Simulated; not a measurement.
# Nudged elastic band of CH₈ClNOSi (part 2 of 2)

CH₈ClNOSi; RKS B3LYP-D4/def2-SVP. It belongs to a series of runs on one base structure; here: band between the two ends.

Geometry of the input (Å):
```
Si -0.7269  0.0577  1.1475
N  0.2701  -0.4566  -0.2063
C  0.2509  0.2563  -1.4872
H  -0.4043  1.4801  1.3892
H  -0.3532  -0.8617  2.2574
O  -2.3715  0.0321  0.8726
H  1.8899  -0.0325  0.3301
Cl 3.1204  0.4174  0.6059
H  0.3696  -1.4645  -0.3236
H  0.2634  1.3406  -1.2971
H  -0.6400  0.0314  -2.1001
H  1.1537  0.0201  -2.0726
H  -2.8221  -0.8203  0.8841
```

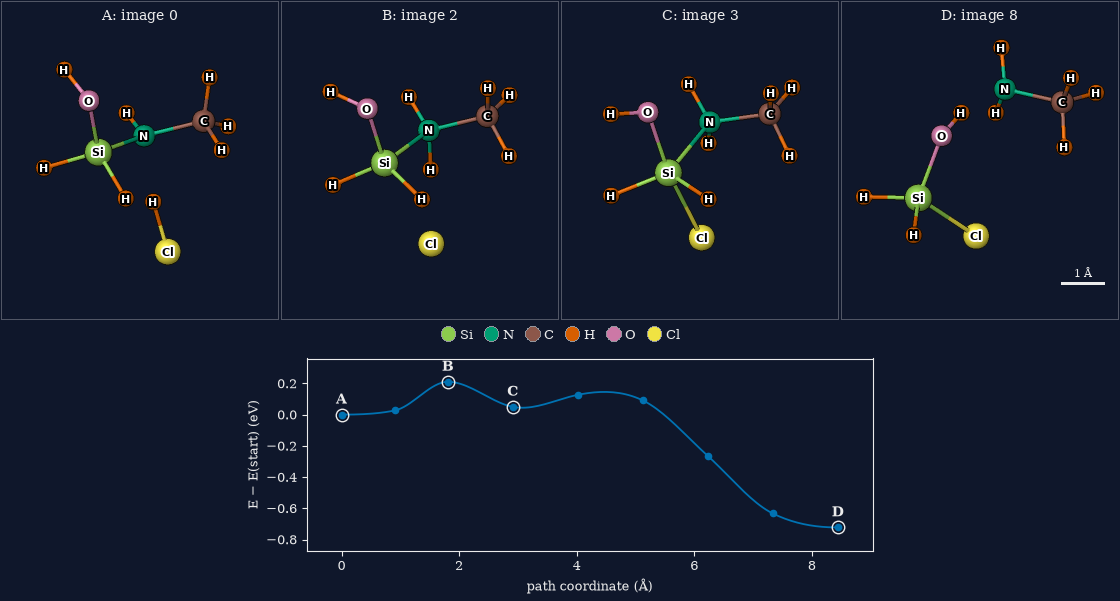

**Figure 1.** Images of the last band (counted from 0; ball-and-stick, seen at a tilt) above the energy along the path; the line is a cubic interpolation that uses the forces. The highest image is number 2, 0.211 eV above the start and 0.933 eV above the end (the climbing image); the end lies 0.723 eV below the start. The path is 8.44 Å long. The band converged in 20 iterations.

```
Total energy: -25097.93528321 eV, -922.3321096666 hartree
Atom 0 at    -0.537683     0.114253     1.150842 Å, force    -0.000428    -0.000049    -0.000191 eV/Å
Atom 1 at     0.402726    -0.505407    -0.331348 Å, force    -0.002215    -0.007945     0.007057 eV/Å
Atom 2 at     0.315099     0.344111    -1.538904 Å, force     0.001407     0.004325    -0.006328 eV/Å
Atom 3 at    -0.434445     1.577167     1.138519 Å, force    -0.000272    -0.000079    -0.000430 eV/Å
Atom 4 at    -0.101000    -0.691622     2.307334 Å, force    -0.000024    -0.000133    -0.000149 eV/Å
Atom 5 at    -2.132728    -0.240694     0.794188 Å, force    -0.001968     0.001804    -0.000845 eV/Å
Atom 6 at     1.431228    -0.349429     0.121231 Å, force    -0.001022     0.000847    -0.001132 eV/Å
Atom 7 at     2.448620     0.576297     1.207196 Å, force     0.000253     0.001120    -0.000104 eV/Å
Atom 8 at     0.202960    -1.487517    -0.539563 Å, force     0.002188     0.000148    -0.001644 eV/Å
Atom 9 at     0.804256     1.297626    -1.295535 Å, force     0.000837    -0.001240     0.000766 eV/Å
Atom 10 at    -0.731112     0.516129    -1.831757 Å, force     0.000825     0.000571     0.000433 eV/Å
Atom 11 at     0.858560    -0.124495    -2.371311 Å, force    -0.001985     0.000824     0.001643 eV/Å
Atom 12 at    -2.526479    -1.026520     1.189109 Å, force     0.002404    -0.000193     0.000925 eV/Å
Dipole moment:    -1.071471    -0.718605    -0.620718 e Å
this run last wrote the band of iteration 20 to [file]
```

**The last band as extended XYZ (Å, eV, eV/Å)**
```
13
Properties=species:S:1:pos:R:3:forces:R:3 image=0 energy=-25098.14562
Si   -0.7269    0.0577    1.1475   -0.0095   0.0069   0.0021
N     0.2701   -0.4566   -0.2063   -0.0259   0.0139  -0.0032
C     0.2509    0.2563   -1.4872    0.0025  -0.0064  -0.0008
H    -0.4043    1.4801    1.3892    0.0023  -0.0032   0.0050
H    -0.3532   -0.8617    2.2574    0.0068   0.0023  -0.0032
O    -2.3715    0.0321    0.8726    0.0021  -0.0055  -0.0069
H     1.8899   -0.0325    0.3301    0.0159  -0.0160  -0.0028
Cl    3.1204    0.4174    0.6059   -0.0035   0.0057   0.0010
H     0.3696   -1.4645   -0.3236    0.0076   0.0043  -0.0058
H     0.2634    1.3406   -1.2971   -0.0007   0.0026   0.0035
H    -0.6400    0.0314   -2.1001    0.0077  -0.0077   0.0036
H     1.1537    0.0201   -2.0726   -0.0077  -0.0008   0.0073
H    -2.8221   -0.8203    0.8841    0.0025   0.0040   0.0002
13
Properties=species:S:1:pos:R:3:forces:R:3 image=1 energy=-25098.11881
Si   -0.6872    0.0606    1.0928   -0.0129  -0.0069  -0.0044
N     0.2776   -0.4736   -0.2857   -0.0130   0.0024   0.0040
C     0.2743    0.2965   -1.5353   -0.0046  -0.0021   0.0006
H    -0.4437    1.5127    1.2137   -0.0011  -0.0087   0.0103
H    -0.2182   -0.7563    2.2439   -0.0104  -0.0097  -0.0077
O    -2.3326   -0.1148    0.8868   -0.0225   0.0107   0.0107
H     1.8050   -0.0877    0.3787    0.0403   0.0284   0.0257
Cl    2.8808    0.4847    0.9603    0.0447  -0.0104  -0.0267
H     0.2824   -1.4798   -0.4505    0.0084   0.0018   0.0064
H     0.6562    1.3097   -1.3339   -0.0174   0.0033  -0.0028
H    -0.7266    0.3866   -1.9931   -0.0015  -0.0109  -0.0158
H     0.9509   -0.1650   -2.2704    0.0079  -0.0002   0.0100
H    -2.7189   -0.9737    1.0926   -0.0179   0.0023  -0.0104
13
Properties=species:S:1:pos:R:3:forces:R:3 image=2 energy=-25097.93502
Si   -0.5377    0.1143    1.1508   -0.0004   0.0000  -0.0002
N     0.4027   -0.5054   -0.3313   -0.0022  -0.0079   0.0071
C     0.3151    0.3441   -1.5389    0.0014   0.0043  -0.0063
H    -0.4344    1.5772    1.1385   -0.0003  -0.0001  -0.0004
H    -0.1010   -0.6916    2.3073    0.0000  -0.0001  -0.0001
O    -2.1327   -0.2407    0.7942   -0.0020   0.0018  -0.0008
H     1.4312   -0.3494    0.1212   -0.0010   0.0008  -0.0011
Cl    2.4486    0.5763    1.2072    0.0003   0.0011  -0.0001
H     0.2030   -1.4875   -0.5396    0.0022   0.0001  -0.0016
H     0.8043    1.2976   -1.2955    0.0008  -0.0012   0.0008
H    -0.7311    0.5161   -1.8318    0.0008   0.0006   0.0004
H     0.8586   -0.1245   -2.3713   -0.0020   0.0008   0.0016
H    -2.5265   -1.0265    1.1891    0.0024  -0.0002   0.0009
13
Properties=species:S:1:pos:R:3:forces:R:3 image=3 energy=-25098.09540
Si   -0.3074    0.1336    1.2151    0.0509  -0.0012   0.0265
N     0.4262   -0.5596   -0.4525    0.0359   0.0234   0.0052
C     0.3598    0.4142   -1.5685    0.0125  -0.0186   0.0144
H    -0.5952    1.5744    1.0559   -0.0324   0.0204   0.0149
H    -0.1557   -0.5469    2.5284   -0.0123   0.0194   0.0409
O    -1.7877   -0.6034    0.7199    0.0762  -0.0565  -0.0253
H     1.4123   -0.7328   -0.2084   -0.0264  -0.0639  -0.0648
Cl    2.0088    0.7041    1.4519   -0.0889   0.0075   0.0010
H    -0.0642   -1.4274   -0.6875   -0.0350   0.0180   0.0011
H     0.8809    1.3242   -1.2444    0.0109  -0.0034   0.0016
H    -0.6922    0.6376   -1.7884    0.0018   0.0094   0.0194
H     0.8505    0.0094   -2.4652   -0.0128   0.0026  -0.0157
H    -2.3362   -0.9275    1.4436    0.0197   0.0430  -0.0192
13
Properties=species:S:1:pos:R:3:forces:R:3 image=4 energy=-25098.01870
Si   -0.2672    0.2314    1.3013    0.0196  -0.0171  -0.0065
N     0.4652   -0.5593   -0.3775    0.0073  -0.0027   0.0172
C     0.2802    0.3234   -1.5520    0.0050   0.0141  -0.0014
H    -0.6044    1.6578    1.4986    0.0094   0.0110  -0.0510
H    -0.0685   -0.7879    2.3658   -0.0123   0.0079   0.0114
O    -1.8425   -0.1588    0.7234   -0.0262  -0.0225  -0.0090
H     1.4655   -0.6956   -0.1836   -0.0021   0.0079  -0.0020
Cl    1.9719    0.8901    1.4610    0.0097  -0.0184   0.0092
H     0.0173   -1.4649   -0.5431   -0.0074   0.0119  -0.0103
H     0.8281    1.2542   -1.3549    0.0022   0.0086   0.0044
H    -0.7919    0.5357   -1.6541   -0.0014   0.0087  -0.0030
H     0.6645   -0.1452   -2.4696    0.0038   0.0090  -0.0025
H    -2.1183   -1.0810    0.7848   -0.0076  -0.0183   0.0434
13
Properties=species:S:1:pos:R:3:forces:R:3 image=5 energy=-25098.05356
Si   -0.2811    0.3233    1.4334    0.0370  -0.0113   0.0283
N     0.4754   -0.6516   -0.3683   -0.0090  -0.0105   0.0128
C     0.2995    0.1921   -1.5675    0.0002  -0.0229  -0.0123
H    -0.7440    1.5250    2.1747   -0.0085  -0.0155   0.1308
H     0.0157   -0.8539    2.2934    0.0232  -0.0183  -0.0069
O    -1.7994    0.0990    0.6946   -0.0171   0.0611  -0.0229
H     1.4709   -0.7868   -0.1754   -0.0038  -0.0181  -0.0024
Cl    1.7402    1.2396    1.2415   -0.0540   0.0691  -0.0347
H     0.0536   -1.5729   -0.5102    0.0079  -0.0197   0.0009
H     0.8348    1.1355   -1.3942   -0.0014  -0.0168  -0.0071
H    -0.7691    0.4148   -1.6876    0.0016  -0.0190  -0.0030
H     0.6908   -0.2830   -2.4805   -0.0028  -0.0212  -0.0045
H    -1.9874   -0.7811    0.3463    0.0267   0.0429  -0.0788
13
Properties=species:S:1:pos:R:3:forces:R:3 image=6 energy=-25098.40825
Si   -0.4011    0.4871    1.7484    0.0116   0.0544   0.1475
N     0.4678   -0.8556   -0.5184    0.0101  -0.0596  -0.0446
C     0.3331    0.0615   -1.6525   -0.0022  -0.0378  -0.0502
H    -0.8842    1.4879    2.7205   -0.0607  -0.0251   0.2228
H    -0.0270   -0.8075    2.3709    0.0009   0.0191   0.0268
O    -1.7210    0.3560    0.7442    0.0105   0.0636  -0.0128
H     1.4405   -0.9141   -0.2183   -0.0051  -0.0450  -0.0276
Cl    1.4232    1.4195    1.1985   -0.1139   0.0693  -0.0335
H     0.1675   -1.7994   -0.7589    0.0398  -0.0817  -0.0897
H     0.8375    1.0060   -1.4040   -0.0146  -0.0446  -0.0071
H    -0.7287    0.3069   -1.8150    0.0085  -0.0481  -0.0388
H     0.7566   -0.3196   -2.5987    0.0117  -0.0089  -0.0457
H    -1.6642   -0.4288    0.1833    0.1034   0.1444  -0.0473
13
Properties=species:S:1:pos:R:3:forces:R:3 image=7 energy=-25098.77820
Si   -0.4793    0.6081    2.0346    0.0135   0.0169   0.0741
N     0.2710   -0.9863   -0.7292   -0.0392  -0.0180  -0.0425
C     0.3449    0.0093   -1.8028   -0.0037  -0.0130  -0.0337
H    -1.0571    1.5867    2.9788   -0.0367   0.0140   0.0567
H    -0.0735   -0.6619    2.6976   -0.0055   0.0316   0.0729
O    -1.5414    0.3575    0.8087    0.0364  -0.0144  -0.0025
H     1.1545   -1.0143   -0.2168   -0.0579  -0.0163  -0.0026
Cl    1.3416    1.4347    1.3600   -0.0232   0.0213   0.0246
H     0.1068   -1.9250   -1.0905   -0.0066  -0.0255  -0.0709
H     0.7652    0.9381   -1.3923   -0.0244  -0.0093  -0.0019
H    -0.6693    0.2432   -2.1620    0.0026  -0.0173  -0.0697
H     0.9595   -0.2991   -2.6673    0.0340   0.0063  -0.0186
H    -1.1229   -0.2912    0.1812    0.1106   0.0236   0.0140
13
Properties=species:S:1:pos:R:3:forces:R:3 image=8 energy=-25098.86812
Si   -0.5092    0.6551    2.1957   -0.0074  -0.0187  -0.0073
N     0.2204   -1.0369   -0.9073    0.0021   0.0032  -0.0078
C     0.3484    0.0516   -1.8812   -0.0005  -0.0057  -0.0009
H    -1.1644    1.8612    2.7573    0.0073   0.0055  -0.0020
H    -0.2607   -0.3495    3.2678    0.0002   0.0034  -0.0024
O    -1.3777    0.0908    0.9341    0.0031   0.0077   0.0137
H     1.1044   -1.1742   -0.4141   -0.0011   0.0009   0.0015
Cl    1.4200    1.2150    1.5441   -0.0062   0.0036   0.0040
H    -0.0055   -1.9206   -1.3653    0.0016   0.0035   0.0003
H     0.6180    0.9736   -1.3463   -0.0012  -0.0042  -0.0044
H    -0.6223    0.2211   -2.3719    0.0058  -0.0007   0.0031
H     1.1064   -0.1296   -2.6659   -0.0059   0.0022   0.0063
H    -0.8776   -0.4578    0.2530    0.0022  -0.0007  -0.0043
```

**Results in brief**

| quantity | value |
| --- | --- |
| outcome | converged |
| highest image above the start | 0.211 eV |
| highest image above the end | 0.933 eV |
| hardware | 2 threads of AMD EPYC (Zen 5), 16 GiB of memory available, shared host |
| wall time | 4.1 min (CPU time 7.8 min) |
| peak memory | 0.3 GiB |

Whether the highest image is a saddle point, and of what order, was not checked.
